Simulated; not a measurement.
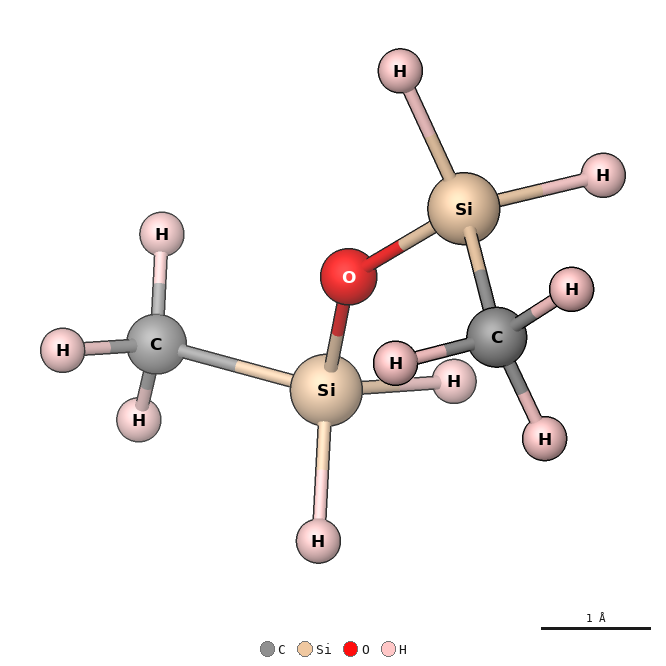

Distant atoms are faded towards the background colour. Computed geometry: PBE0-D4/def2-TZVP optimisation. Masses are those of the most abundant isotopes; constants are for the rigid equilibrium geometry.

Question: Classify the rotor and give the rotational constants (MHz).

Answer: An asymmetric top (C1): A = 8253, B = 1304, C = 1233 MHz. Ray's parameter κ is −0.98, close to the prolate limit.

Timing: the PBE0-D4/def2-TZVP relaxation behind this (15 atoms in its input) took 36 s of wall time on one NVIDIA H100 GPU, with 2 threads of AMD EPYC 7R13. The host and GPU were shared, and the program was a development build.
